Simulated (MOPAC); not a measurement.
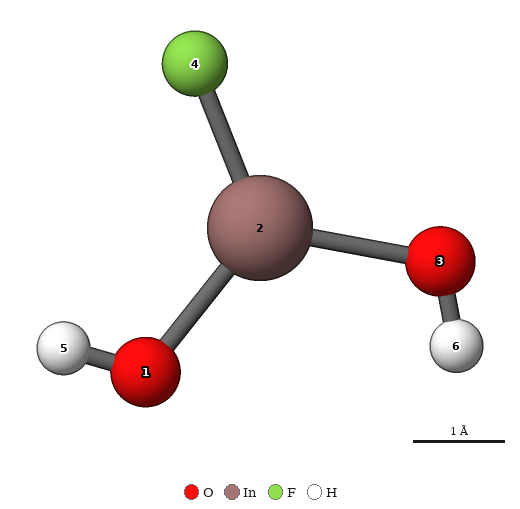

*The structure (ball-and-stick view, seen on its broad side; atoms are numbered from 1 in the order of the input). Sticks mark near contacts.*

Frequency calculation, with input and output: InH2O2F

System: InH2O2F.
Method: PM6-D3H4, closed shell, dispersion D3H4 (MOPAC 23.2.5).

The geometry was optimised with PM6-D3H4.

### What the program printed
```
MOPAC v23.2.5
PM6-D3H4 CALCULATION RESULTS

 *  PM6-D3H4   - CORRECT DISPERSION AND HYDROGEN BOND TERMS USING THE D3H4 METHOD
 *  FORCE      - FORCE CALCULATION SPECIFIED
 *  THREADS=1  - MULTI-THREADING NOT USED
 *  AUX        - OUTPUT AUXILIARY INFORMATION
 *  THERMO     - THERMODYNAMIC QUANTITIES TO BE CALCULATED
THERMO(200,600,200) FORCE PM6-D3H4 AUX(PRECISION=9) THREADS=1

   ATOM   CHEMICAL          X               Y               Z
  NUMBER   SYMBOL      (ANGSTROMS)     (ANGSTROMS)     (ANGSTROMS)

     1       O         -0.28863400  *   1.62648200  *  -0.52001300  *
     2      In         -0.08847900  *  -0.37397300  *  -0.16718900  *
     3       O          0.91840600  *  -0.95554200  *   1.50875800  *
     4       F         -0.85767000  *  -1.66701300  *  -1.42865600  *
     5       H         -0.77004700  *   1.80600100  *  -1.31958400  *
     6       H          1.22396400  *  -0.20373300  *   2.01025300  *

          CARTESIAN COORDINATES

    NO.       ATOM           X           Y           Z

     1         O         -0.2886      1.6265     -0.5200
     2        In         -0.0885     -0.3740     -0.1672
     3         O          0.9184     -0.9555      1.5088
     4         F         -0.8577     -1.6670     -1.4287
     5         H         -0.7700      1.8060     -1.3196
     6         H          1.2240     -0.2037      2.0103

           Empirical Formula: H2 O2 In F  =     6 atoms

      MOLECULAR POINT GROUP   :   Cs

      RHF CALCULATION, NO. OF DOUBLY OCCUPIED LEVELS = 12

          HEAT OF FORMATION =    -141.181525 KCALS/MOLE

          CARTESIAN COORDINATE DERIVATIVES

   NUMBER  ATOM         X            Y            Z

     1       O      0.002220     0.001747    -0.001967
     2      In     -0.001643     0.002728    -0.005456
     3       O      0.003778    -0.000979    -0.006843
     4       F      0.000190     0.000267     0.004158
     5       H     -0.001481    -0.001982     0.001799
     6       H     -0.003064    -0.001781     0.008310

 DIPOLE           X         Y         Z       TOTAL
 POINT-CHG.    -1.084    -0.527     0.002     1.205
 HYBRID        -0.317     0.095     0.000     0.331
 SUM           -1.400    -0.432     0.002     1.466

          GRADIENT NORM =   0.01491

          MOLECULAR WEIGHT =  167.83

          ROTATIONAL CONSTANTS IN CM(-1)

          A =    0.16024549   B =    0.14737974   C =    0.07677179

           PRINCIPAL MOMENTS OF INERTIA IN UNITS OF 10**(-40)*GRAM-CM**2

          A =      174.6867   B =      189.9362   C =      364.6229

          ORIENTATION OF MOLECULE IN FORCE CALCULATION

    NO.       ATOM         X         Y         Z

     1          O      -2.0358    0.0114   -0.0001
     2         In       0.0054    0.0114   -0.0001
     3          O       0.9638    1.8121   -0.0001
     4          F       0.9792   -1.6934    0.0003
     5          H      -2.3971   -0.8676    0.0003
     6          H       0.3436    2.5370    0.0013

    FIRST DERIVATIVES WILL BE USED IN THE CALCULATION OF SECOND DERIVATIVES

          ESTIMATED TIME TO COMPLETE CALCULATION =        0.28 SECONDS

    FOR POINT-GROUP Cs   THERE ARE   2 UNIQUE SYMMETRY FUNCTIONS.

 STEP:   1 TIME =     0.00 SECS, INTEGRAL =      0.00 TIME LEFT: 172799.99
 STEP:   2 TIME =     0.00 SECS, INTEGRAL =      0.00 TIME LEFT: 172799.99
 STEP:   3 TIME =     0.00 SECS, INTEGRAL =      0.00 TIME LEFT: 172799.99
 STEP:   4 TIME =     0.00 SECS, INTEGRAL =      0.00 TIME LEFT: 172799.99
 STEP:   5 TIME =     0.00 SECS, INTEGRAL =      0.00 TIME LEFT: 172799.99
 STEP:   6 TIME =     0.01 SECS, INTEGRAL =      0.01 TIME LEFT: 172799.98
 STEP:   7 TIME =     0.00 SECS, INTEGRAL =      0.01 TIME LEFT: 172799.98
 STEP:   8 TIME =     0.01 SECS, INTEGRAL =      0.02 TIME LEFT: 172799.98
 STEP:   9 TIME =     0.00 SECS, INTEGRAL =      0.02 TIME LEFT: 172799.98
 STEP:  10 TIME =     0.00 SECS, INTEGRAL =      0.02 TIME LEFT: 172799.98
 STEP:  11 TIME =     0.01 SECS, INTEGRAL =      0.02 TIME LEFT: 172799.97
 STEP:  12 TIME =     0.00 SECS, INTEGRAL =      0.02 TIME LEFT: 172799.97
 STEP:  13 TIME =     0.00 SECS, INTEGRAL =      0.02 TIME LEFT: 172799.97
 STEP:  14 TIME =     0.00 SECS, INTEGRAL =      0.02 TIME LEFT: 172799.97
 STEP:  15 TIME =     0.00 SECS, INTEGRAL =      0.02 TIME LEFT: 172799.97
 STEP:  16 TIME =     0.01 SECS, INTEGRAL =      0.03 TIME LEFT: 172799.96
 STEP:  17 TIME =     0.00 SECS, INTEGRAL =      0.03 TIME LEFT: 172799.96
 STEP:  18 TIME =     0.00 SECS, INTEGRAL =      0.03 TIME LEFT: 172799.96

(To convert to Hartree/Bohr^2, multiply by (10^(-21) x N x a0^2)/(4.184 x 627.51) =  0.0642)

           FORCE MATRIX IN MILLIDYNES/ANGSTROM

                  O  1      In  2       O  3       F  4       H  5       H  6
 ------------------------------------------------------------------------------
     O    1   5.878443
    In    2   4.025892  10.532949
     O    3   0.110060   4.066390   5.891145
     F    4   0.080245   4.981629   0.099099   4.980082
     H    5   3.210430   0.603446   0.030610   0.024980   3.498956
     H    6   0.051920   0.617081   3.222584   0.029749   0.020193   3.521212

          HEAT OF FORMATION =    -141.181525 KCALS/MOLE

          ZERO POINT ENERGY      14.278 KCAL/MOL

           NORMAL COORDINATE ANALYSIS (Total motion = 1 Angstrom)

   Root No.       1         2         3         4         5         6         7         8

                 1 A'      2 A'      1 A"      2 A"      3 A"      3 A'      4 A'      5 A'

                 130.7     134.6     142.5     266.5     283.9     664.7     720.2     739.1

   x  O    1    0.0056   -0.0583    0.0000    0.0000    0.0000    0.2696    0.3003   -0.1292
   y  O    1    0.2206    0.0286   -0.0000   -0.0000   -0.0000   -0.0063   -0.0145    0.0025
   z  O    1   -0.0000   -0.0000   -0.1302   -0.0395   -0.0419    0.0000    0.0000    0.0000
   x In    2    0.0047   -0.0546   -0.0000   -0.0000   -0.0000   -0.0034   -0.0642    0.0343
   y In    2   -0.0391   -0.0081    0.0000    0.0000    0.0000    0.0017   -0.0294   -0.0721
   z In    2    0.0000   -0.0000    0.0657    0.0012    0.0050   -0.0000   -0.0000    0.0000
   x  O    3   -0.1310    0.1866    0.0000   -0.0000    0.0000   -0.1259    0.1422    0.1003
   y  O    3    0.0316   -0.1412   -0.0000    0.0000   -0.0000   -0.2253    0.2438    0.1636
   z  O    3   -0.0000    0.0000   -0.1415    0.0318   -0.0460    0.0000    0.0000    0.0000
   x  F    4    0.0949    0.2087    0.0000    0.0000    0.0000   -0.1066    0.0216   -0.1695
   y  F    4    0.0102    0.1441   -0.0000   -0.0000   -0.0000    0.1850   -0.0306    0.2986
   z  F    4   -0.0000    0.0000   -0.1404   -0.0138   -0.0042   -0.0000    0.0000   -0.0001
   x  H    5   -0.1351   -0.0662    0.0000   -0.0000   -0.0000    0.0749   -0.0439   -0.0796
   y  H    5    0.2830    0.0279   -0.0000    0.0000    0.0000    0.1077    0.1771   -0.0310
   z  H    5   -0.0000   -0.0000   -0.2508    0.5812    0.3233   -0.0000   -0.0000    0.0000
   x  H    6   -0.1947    0.3184    0.0000    0.0000   -0.0000    0.0455   -0.0717   -0.1693
   y  H    6   -0.0228   -0.0365   -0.0000   -0.0000    0.0000   -0.1151    0.1043   -0.0178
   z  H    6    0.0000    0.0000   -0.2715   -0.3326    0.5796    0.0000   -0.0000    0.0000

   Root No.       9        10        11        12

                 6 A'      7 A'      8 A'      9 A'

                 963.7     977.3    2475.9    2488.5

   x  O    1    0.0029   -0.0016   -0.0191    0.0103
   y  O    1    0.0577    0.0013   -0.0310    0.0168
   z  O    1   -0.0000   -0.0000    0.0000    0.0000
   x In    2   -0.0077    0.0018    0.0000    0.0003
   y In    2   -0.0059   -0.0097   -0.0005   -0.0001
   z In    2   -0.0000    0.0000    0.0000    0.0000
   x  O    3    0.0011   -0.0503    0.0103    0.0188
   y  O    3    0.0083    0.0273   -0.0163   -0.0313
   z  O    3    0.0000    0.0000    0.0000    0.0000
   x  F    4    0.0000   -0.0064    0.0002   -0.0001
   y  F    4    0.0022    0.0061    0.0001    0.0002
   z  F    4    0.0000   -0.0000   -0.0000   -0.0000
   x  H    5    0.8144   -0.0027    0.3111   -0.1606
   y  H    5   -0.4175    0.0022    0.5338   -0.2830
   z  H    5    0.0001   -0.0000   -0.0000    0.0000
   x  H    6   -0.0062    0.7473   -0.1763   -0.3335
   y  H    6   -0.0024    0.5338    0.2740    0.5202
   z  H    6   -0.0000    0.0000   -0.0000   -0.0000

           MASS-WEIGHTED COORDINATE ANALYSIS (NORMAL COORDINATES)

   Root No.       1         2         3         4         5         6         7         8

                 1 A'      2 A'      1 A"      2 A"      3 A"      3 A'      4 A'      5 A'

                 130.7     134.6     142.5     266.5     283.9     664.7     720.2     739.1

   x  O    1    0.0180   -0.1439    0.0000    0.0000    0.0000    0.6096    0.6543   -0.2630
   y  O    1    0.7068    0.0707   -0.0000   -0.0000   -0.0000   -0.0143   -0.0316    0.0052
   z  O    1   -0.0000   -0.0001   -0.4119   -0.2240   -0.2348    0.0000    0.0000    0.0000
   x In    2    0.0399   -0.3613   -0.0000   -0.0000   -0.0000   -0.0209   -0.3749    0.1868
   y In    2   -0.3357   -0.0535    0.0000    0.0000    0.0000    0.0105   -0.1713   -0.3931
   z In    2    0.0000   -0.0000    0.5565    0.0178    0.0753   -0.0000   -0.0000    0.0000
   x  O    3   -0.4196    0.4607    0.0000   -0.0000    0.0000   -0.2847    0.3099    0.2040
   y  O    3    0.1013   -0.3487   -0.0000    0.0000   -0.0000   -0.5094    0.5313    0.3328
   z  O    3   -0.0000    0.0001   -0.4477    0.1802   -0.2578    0.0000    0.0000    0.0000
   x  F    4    0.3314    0.5614    0.0000    0.0000    0.0000   -0.2626    0.0514   -0.3758
   y  F    4    0.0355    0.3878   -0.0000   -0.0000   -0.0000    0.4557   -0.0728    0.6620
   z  F    4   -0.0000    0.0000   -0.4838   -0.0853   -0.0256   -0.0001    0.0000   -0.0001
   x  H    5   -0.1086   -0.0410    0.0000   -0.0000   -0.0000    0.0425   -0.0240   -0.0407
   y  H    5    0.2275    0.0173   -0.0000    0.0001    0.0000    0.0611    0.0968   -0.0158
   z  H    5   -0.0000   -0.0000   -0.1991    0.8279    0.4550   -0.0000   -0.0000    0.0000
   x  H    6   -0.1566    0.1973    0.0000    0.0000   -0.0000    0.0258   -0.0392   -0.0865
   y  H    6   -0.0183   -0.0226   -0.0000   -0.0000    0.0001   -0.0653    0.0570   -0.0091
   z  H    6    0.0000    0.0000   -0.2156   -0.4737    0.8155    0.0000   -0.0000    0.0000

   Root No.       9        10        11        12

                 6 A'      7 A'      8 A'      9 A'

                 963.7     977.3    2475.9    2488.5

   x  O    1    0.0120   -0.0068   -0.1061    0.0575
   y  O    1    0.2421    0.0056   -0.1721    0.0931
   z  O    1   -0.0000   -0.0001    0.0000    0.0001
   x In    2   -0.0860    0.0197    0.0003    0.0043
   y In    2   -0.0661   -0.1087   -0.0077   -0.0013
   z In    2   -0.0000    0.0000    0.0000    0.0000
   x  O    3    0.0047   -0.2102    0.0570    0.1045
   y  O    3    0.0349    0.1141   -0.0903   -0.1737
   z  O    3    0.0000    0.0001    0.0001    0.0000
   x  F    4    0.0001   -0.0293    0.0011   -0.0005
   y  F    4    0.0102    0.0279    0.0005    0.0011
   z  F    4    0.0000   -0.0000   -0.0001   -0.0001
   x  H    5    0.8573   -0.0028    0.4335   -0.2238
   y  H    5   -0.4395    0.0023    0.7440   -0.3943
   z  H    5    0.0001   -0.0000   -0.0000    0.0000
   x  H    6   -0.0066    0.7842   -0.2457   -0.4647
   y  H    6   -0.0026    0.5602    0.3818    0.7248
   z  H    6   -0.0000    0.0000   -0.0000   -0.0001

          DESCRIPTION OF VIBRATIONS

 VIBRATION          1    1A'         ATOM PAIR     ENERGY CONTRIBUTION    RADIAL
 FREQUENCY           130.67         O 1 -- In2         +36.6% (316.0%)      0.0%
 TRANSITION DIPOLE   1.0814         In2 -- H 5         +35.3% (310.6%)      0.9%
 TRAVEL (Ang.)       0.2864         In2 -- O 3         +12.0% (181.0%)      7.2%
 REDUCED MASS        6.2925         In2 -- H 6         +11.4% (176.1%)     59.7%
 EFFECTIVE MASS    165.9667
 FORCE CONSTANT      0.0633

 VIBRATION          2    2A'         ATOM PAIR     ENERGY CONTRIBUTION    RADIAL
 FREQUENCY           134.61         In2 -- H 6         +41.0% (264.1%)      3.5%
 TRANSITION DIPOLE   1.0039         In2 -- O 3         +40.4% (262.3%)      2.1%
 TRAVEL (Ang.)       0.2509         In2 -- F 4          +6.6% (105.6%)      0.5%
 REDUCED MASS        7.9576         In2 -- H 5          +4.2% ( 84.4%)     98.2%
 EFFECTIVE MASS    115.5269
 FORCE CONSTANT      0.0850

 VIBRATION          3    1A"         ATOM PAIR     ENERGY CONTRIBUTION    RADIAL
 FREQUENCY           142.46         In2 -- O 3         +23.1% ( 61.4%)      0.0%
 TRANSITION DIPOLE   0.9197         O 1 -- In2         +20.9% ( 58.4%)      0.0%
 TRAVEL (Ang.)       0.1896         In2 -- F 4         +19.5% ( 56.4%)      0.0%
 REDUCED MASS       13.1624         In2 -- H 6         +14.8% ( 49.2%)      0.0%
 EFFECTIVE MASS     39.8143         In2 -- H 5         +13.2% ( 46.4%)      0.0%
 FORCE CONSTANT      0.1574

 VIBRATION          4    2A"         ATOM PAIR     ENERGY CONTRIBUTION    RADIAL
 FREQUENCY           266.51         O 1 -- H 5         +39.4% ( 86.7%)      0.0%
 TRANSITION DIPOLE   0.3594         In2 -- H 5         +33.5% ( 80.0%)      0.0%
 TRAVEL (Ang.)       0.6591         O 3 -- H 6         +14.6% ( 52.8%)      0.0%
 REDUCED MASS        0.5824         In2 -- H 6         +11.6% ( 47.1%)      0.0%
 EFFECTIVE MASS      1.6573
 FORCE CONSTANT      0.0244

 VIBRATION          5    3A"         ATOM PAIR     ENERGY CONTRIBUTION    RADIAL
 FREQUENCY           283.93         O 3 -- H 6         +40.9% ( 83.7%)      0.0%
 TRANSITION DIPOLE   1.4044         In2 -- H 6         +34.1% ( 76.5%)      0.0%
 TRAVEL (Ang.)       0.6229         O 1 -- H 5         +13.5% ( 48.1%)      0.0%
 REDUCED MASS        0.6120         In2 -- H 5         +10.0% ( 41.4%)      0.0%
 EFFECTIVE MASS      2.3289
 FORCE CONSTANT      0.0291

 VIBRATION          6    3A'         ATOM PAIR     ENERGY CONTRIBUTION    RADIAL
 FREQUENCY           664.73         O 1 -- In2         +22.4% ( 66.1%)     99.8%
 TRANSITION DIPOLE   0.7067         In2 -- O 3         +20.2% ( 62.6%)    100.0%
 TRAVEL (Ang.)       0.1355         O 1 -- H 5         +18.9% ( 60.7%)      6.5%
 REDUCED MASS        5.5212         O 3 -- H 6         +17.5% ( 58.4%)      6.3%
 EFFECTIVE MASS     17.8136         In2 -- F 4         +13.9% ( 52.0%)    100.0%
 FORCE CONSTANT      1.4374

 VIBRATION          7    4A'         ATOM PAIR     ENERGY CONTRIBUTION    RADIAL
 FREQUENCY           720.23         O 1 -- In2         +29.1% ( 77.1%)     98.2%
 TRANSITION DIPOLE   2.5799         In2 -- O 3         +25.9% ( 72.7%)     92.2%
 TRAVEL (Ang.)       0.1046         O 1 -- H 5         +18.2% ( 60.9%)      4.1%
 REDUCED MASS        8.5517         O 3 -- H 6         +15.8% ( 56.8%)      5.1%
 EFFECTIVE MASS     27.4286
 FORCE CONSTANT      2.6136

 VIBRATION          8    5A'         ATOM PAIR     ENERGY CONTRIBUTION    RADIAL
 FREQUENCY           739.09         In2 -- F 4         +51.9% ( 85.5%)     99.9%
 TRANSITION DIPOLE   1.7814         In2 -- O 3         +16.8% ( 48.6%)     79.9%
 TRAVEL (Ang.)       0.0913         O 1 -- In2          +9.7% ( 36.9%)     56.0%
 REDUCED MASS       10.9492         O 3 -- H 6          +9.6% ( 36.8%)      2.5%
 EFFECTIVE MASS     30.5557
 FORCE CONSTANT      3.5239

 VIBRATION          9    6A'         ATOM PAIR     ENERGY CONTRIBUTION    RADIAL
 FREQUENCY           963.67         O 1 -- H 5         +51.3% ( 98.8%)      8.1%
 TRANSITION DIPOLE   0.4547         In2 -- H 5         +47.2% ( 94.9%)     55.8%
 TRAVEL (Ang.)       0.2729         O 1 -- In2          +1.2% ( 14.9%)      9.2%
 REDUCED MASS        0.9393         In2 -- O 3          +0.2% (  5.7%)     94.2%
 EFFECTIVE MASS      1.9773
 FORCE CONSTANT      0.5139

 VIBRATION         10    7A'         ATOM PAIR     ENERGY CONTRIBUTION    RADIAL
 FREQUENCY           977.34         O 3 -- H 6         +51.2% ( 98.8%)      8.0%
 TRANSITION DIPOLE   0.4469         In2 -- H 6         +47.3% ( 94.9%)     56.6%
 TRAVEL (Ang.)       0.2710         In2 -- O 3          +1.1% ( 14.4%)      7.7%
 REDUCED MASS        0.9391         In2 -- F 4          +0.2% (  6.1%)     97.0%
 EFFECTIVE MASS      1.9953
 FORCE CONSTANT      0.5285

 VIBRATION         11    8A'         ATOM PAIR     ENERGY CONTRIBUTION    RADIAL
 FREQUENCY          2475.87         O 1 -- H 5         +41.1% ( 88.5%)     98.0%
 TRANSITION DIPOLE   1.7304         In2 -- H 5         +36.9% ( 84.0%)     58.8%
 TRAVEL (Ang.)       0.2086         O 3 -- H 6         +11.5% ( 46.8%)     98.1%
 REDUCED MASS        0.6258         In2 -- H 6         +10.3% ( 44.4%)     58.9%
 EFFECTIVE MASS      1.3594
 FORCE CONSTANT      2.2603

 VIBRATION         12    9A'         ATOM PAIR     ENERGY CONTRIBUTION    RADIAL
 FREQUENCY          2488.49         O 3 -- H 6         +41.2% ( 88.4%)     98.0%
 TRANSITION DIPOLE   1.1801         In2 -- H 6         +37.0% ( 83.8%)     57.9%
 TRAVEL (Ang.)       0.2081         O 1 -- H 5         +11.4% ( 46.5%)     98.2%
 REDUCED MASS        0.6258         In2 -- H 5         +10.2% ( 44.0%)     59.1%
 EFFECTIVE MASS      1.3637
 FORCE CONSTANT      2.2832

      SYMMETRY NUMBER FOR POINT-GROUP Cs  =  1

          SYSTEM IS A GROUND STATE

          MOLECULE IS NOT LINEAR

          THERE ARE 12 GENUINE VIBRATIONS IN THIS SYSTEM
          THIS THERMODYNAMICS CALCULATION IS LIMITED TO
          MOLECULES WHICH HAVE NO INTERNAL ROTATIONS

                    CALCULATED THERMODYNAMIC PROPERTIES
                                          *
   TEMP. (K)   PARTITION FUNCTION   H.O.F.    ENTHALPY  HEAT CAPACITY ENTROPY
                                   KCAL/MOL   CAL/MOLE    CAL/K/MOL  CAL/K/MOL

 298.00  VIB.     0.1877D+02                  2082.7397    12.4568    12.8160
         ROT.     0.1241D+06                   888.2803     2.9808    26.2881
         INT.     0.2329D+07                  2971.0200    15.4377    39.1041
         TRA.     0.2102D+28                  1480.4672     4.9680    41.2592
         TOT.                     -141.182    4451.4872    20.4057    80.3633

 200.00  VIB.     0.5675D+01                   998.6412     9.5530     8.4432
         ROT.     0.6822D+05                   596.1613     2.9808    25.0994
         INT.     0.3872D+06                  1594.8025    12.5338    33.5426
         TRA.     0.1156D+28                   993.6021     4.9680    39.2781
         TOT.                     -143.045    2588.4046    17.5018    72.8207

 400.00  VIB.     0.5981D+02                  3473.8153    14.6877    16.8145
         ROT.     0.1930D+06                  1192.3226     2.9808    27.1655
         INT.     0.1154D+08                  4666.1378    17.6685    43.9800
         TRA.     0.3269D+28                  1987.2043     4.9680    42.7217
         TOT.                     -138.980    6653.3421    22.6365    86.7017

 600.00  VIB.     0.4532D+03                  6708.8875    17.4026    23.3360
         ROT.     0.3545D+06                  1788.4838     2.9808    28.3741
         INT.     0.1607D+09                  8497.3714    20.3834    51.7102
         TRA.     0.6005D+28                  2980.8064     4.9680    44.7361
         TOT.                     -134.155   11478.1778    25.3514    96.4462

   *: NOTE: HEATS OF FORMATION ARE RELATIVE TO THE
            ELEMENTS IN THEIR STANDARD STATE AT 298K
              (=  Standard Enthalpy of Formation).

            Hvib:  Zero-point energy is not included.
                   frequencies of less than zero cm-1 are not included.
            Hrot = (3/2)RT
            Htra = (3/2)RT + pV = (5/2)RT

            Heat capacity is Cp, not Cv

           FORCE CONSTANT IN CARTESIAN COORDINATES (Millidynes/A)

    ATOM   CHEMICAL       X               Y               Z
   NUMBER   SYMBOL  FORCE CONSTANT  FORCE CONSTANT  FORCE CONSTANT

      1       O        4.845825        2.818994        0.107478
      2      In        6.894974        7.942401        0.457681
      3       O        2.309147        5.414372        0.111031
      4       F        1.313620        3.778651        0.060187
      5       H        1.275065        2.697891        0.039312
      6       H        1.366294        2.642943        0.041836

 *                    *
 * JOB ENDED NORMALLY *
 *                    *

 TOTAL JOB TIME:             0.07 SECONDS

 == MOPAC DONE ==
```

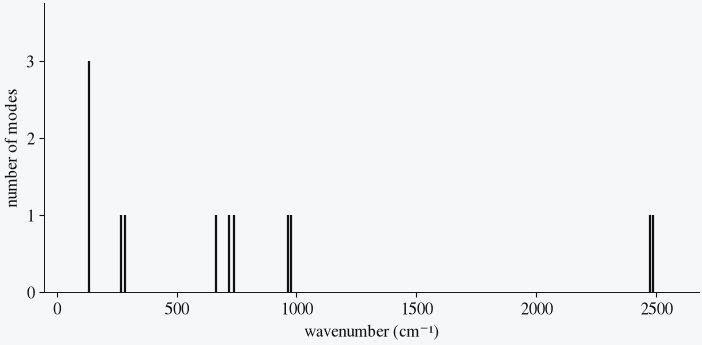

*Harmonic vibrational wavenumbers from the force constants; neighbouring modes closer than 11 cm⁻¹ are counted in one stick.*

12 modes from 131 to 2488 cm⁻¹, none imaginary.

This output came from the following input.

### Input file (job.mop)
```
THERMO(200,600,200) FORCE PM6-D3H4 AUX(PRECISION=9) THREADS=1


O -0.288634 1 1.626482 1 -0.520013 1
In -0.088479 1 -0.373973 1 -0.167189 1
O 0.918406 1 -0.955542 1 1.508758 1
F -0.857670 1 -1.667013 1 -1.428656 1
H -0.770047 1 1.806001 1 -1.319584 1
H 1.223964 1 -0.203733 1 2.010253 1
```

Launch command:
```bash
mopac job.mop
```

### Key numbers

```json
{"quantity": "outcome", "value": "converged"}
{"quantity": "heat of formation", "value": "−141.18 kcal/mol"}
{"quantity": "basis functions", "value": "18"}
{"quantity": "zero-point energy", "value": "0.022753 hartree"}
{"quantity": "wavenumbers, lowest and highest", "value": "131 and 2488 cm⁻¹"}
{"quantity": "hardware", "value": "1 thread of Arm Neoverse V2, 24 GiB of memory available, shared host"}
{"quantity": "peak memory", "value": "0.089 GiB"}
```

### Notes

MOPAC's energies along a path are heats of formation.
